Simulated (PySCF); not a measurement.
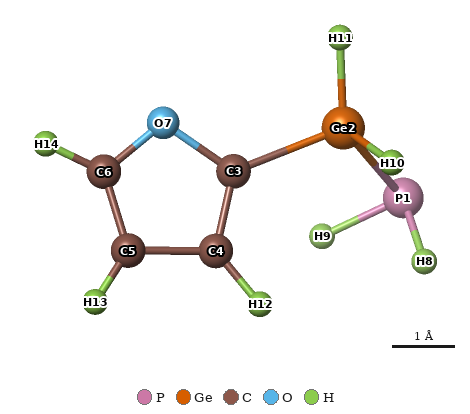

*The structure (ball-and-stick view, seen at a tilt; atoms are numbered from 1 in the order of the input). Sticks mark near contacts.*

Bond lengths as drawn: C–C 1.36 to 1.46 Å, C–Ge 1.96 Å, C–H 1.05 to 1.13 Å, C–O 1.28 to 1.39 Å, Ge–H 1.49 to 1.57 Å, Ge–P 2.42 Å and H–P 1.36 to 1.50 Å.

## Run report: C$_{4}$H$_{7}$GeOP, NMR shielding calculation

The run: NMR shielding calculation of C$_{4}$H$_{7}$GeOP, SMILES [PH2][GeH2][c]1ccco1. Method and program: GIAO PBE0/pcSseg-1 NMR shielding, non-relativistic, gas phase (PySCF 2.14.0).

The geometry comes from this level: GFN2-xTB, MD frame at 625 fs, 300 K. It belongs to a series of runs on one base structure; here: MD frame at 625 fs, 300 K. Figures and captions count atoms from 1; the log counts them from 0 in places.

## Input
```
{"job": {"kind": "nmr", "xc": "PBE0", "basis": "pcSseg-1", "pop": false}, "charge": 0, "multiplicity": 1}
P      3.283100     0.744500    -0.375600
Ge     1.849500    -1.127600     0.161100
C      0.009600    -0.533200     0.495300
C     -0.761100     0.163900    -0.374500
C     -2.048200     0.283900     0.301600
C     -1.856200    -0.289700     1.518100
O     -0.710300    -0.837900     1.649800
H      2.797500     0.724300    -1.649800
H      2.237600     1.721900     0.080300
H      1.637300    -1.862600    -1.215400
H      2.127800    -2.227100     1.124600
H     -0.509500     0.475500    -1.429500
H     -2.910100     0.699200    -0.132800
H     -2.531000    -0.441800     2.315800
```

The first line tells a small driver script what to run in PySCF; the rest is the geometry in Å.

Machine: 1 CPU thread, shared host.

Launch command:
```bash
OMP_NUM_THREADS=1 python <driver script> task.json out
```

## Output
```
coarse grid: 57032 points
cycle   1  E = -2649.1688773184  dE =  3.874e-01  |g| = 9.323e-01  |ddm| = 3.648e+00
cycle   2  E = -2649.1341554400  dE =  3.472e-02  |g| = 9.898e-01  |ddm| = 1.055e+00
cycle   3  E = -2649.2430346596  dE = -1.089e-01  |g| = 1.297e-01  |ddm| = 6.678e-01
cycle   4  E = -2649.2453560660  dE = -2.321e-03  |g| = 6.438e-02  |ddm| = 1.256e-01
cycle   5  E = -2649.2460879042  dE = -7.318e-04  |g| = 1.232e-02  |ddm| = 4.948e-02
cycle   6  E = -2649.2461214631  dE = -3.356e-05  |g| = 4.877e-03  |ddm| = 1.672e-02
cycle   7  E = -2649.2461272494  dE = -5.786e-06  |g| = 1.318e-03  |ddm| = 5.154e-03
final grid: 118608 points
cycle   8  E = -2649.2461353571  dE =  8.092e-07  |g| = 2.274e-03  |ddm| = 3.496e-03
cycle   9  E = -2649.2461321284  dE =  3.229e-06  |g| = 4.274e-03  |ddm| = 5.553e-03
cycle  10  E = -2649.2461366376  dE = -4.509e-06  |g| = 2.762e-04  |ddm| = 3.691e-03
cycle  11  E = -2649.2461366557  dE = -1.808e-08  |g| = 4.802e-05  |ddm| = 2.787e-04
cycle  12  E = -2649.2461366562  dE = -4.784e-10  |g| = 1.310e-05  |ddm| = 6.002e-05
```

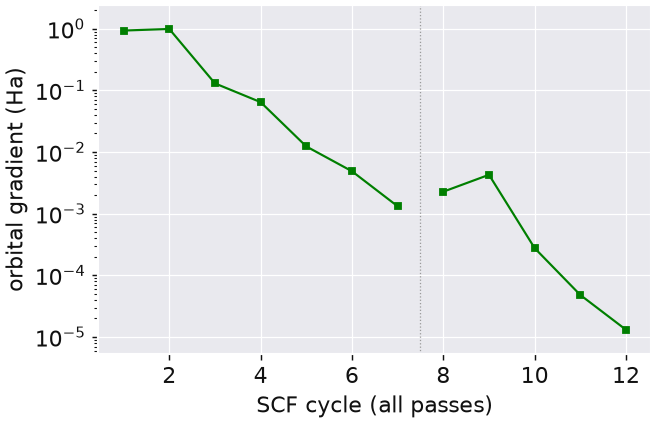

*Convergence of the self-consistent field: orbital gradient against the SCF cycle. The dotted line marks the change from a coarse to the final integration grid.*

The first 7 cycles use a coarse grid, the final grid takes over at cycle 8, and the field converges after 12 cycles in all.

```
converged SCF energy = -2649.2461366562

GIAO shielding tensors (ppm)
atom      isotropic    diamagn.    paramagn.     s11        s22        s33       span
  0 P      538.029     965.187    -427.158    452.435    554.989    606.663    154.228
  1 Ge    1535.411    2757.062   -1221.651   1402.179   1572.204   1631.849    229.670
  2 C       20.145     262.187    -242.042    -57.213     26.052     91.598    148.811
  3 C       50.467     255.303    -204.836    -56.610     54.504    153.508    210.118
  4 C       69.928     256.506    -186.579    -10.615     67.011    153.387    164.003
  5 C       43.790     251.861    -208.072    -36.748     45.728    122.390    159.138
  6 O       29.455     399.386    -369.931   -104.016    -61.277    253.659    357.675
  7 H       29.691      30.935      -1.243     24.721     27.574     36.778     12.057
  8 H       28.042      27.874       0.168     23.242     27.085     33.798     10.555
  9 H       26.039      28.983      -2.944     20.417     21.463     36.238     15.821
 10 H       27.117      28.686      -1.568     19.637     22.562     39.152     19.515
 11 H       23.495      32.440      -8.945     20.984     21.820     27.682      6.698
 12 H       25.390      32.678      -7.288     23.349     25.670     27.151      3.803
 13 H       24.652      30.295      -5.643     21.319     25.594     27.043      5.724
```

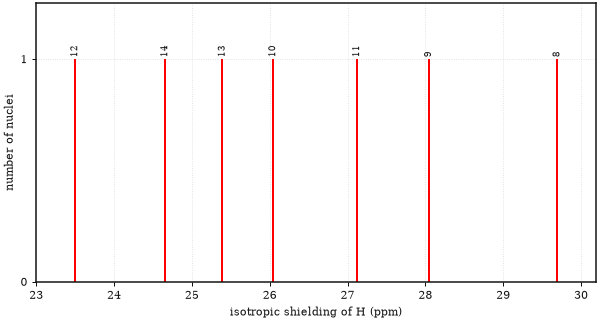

*Isotropic shieldings of the hydrogen nuclei in this fixed geometry, labelled by atom number; shielding grows to the right, so chemical shift grows to the left.*

The least shielded is H12 (23.5 ppm), the most shielded H8 (29.7 ppm).

## Results in brief

- outcome: converged
- total energy: −2649.246137 hartree
- HOMO: −6.57 eV
- LUMO: −0.68 eV
- dipole moment: 1.12 D
- isotropic shielding, P: 538.0 ppm
- isotropic shielding, Ge: 1535.4 ppm
- isotropic shielding, C: 20.1 to 69.9 ppm
- isotropic shielding, O: 29.5 ppm
- isotropic shielding, H: 23.5 to 29.7 ppm
- wall time: 49 s
- peak memory: 0.91 GiB

## Notes

Spin–orbit coupling is left out, which matters for the heavy atoms.

Hardware used: one thread of AMD EPYC. The machine was shared with other jobs.
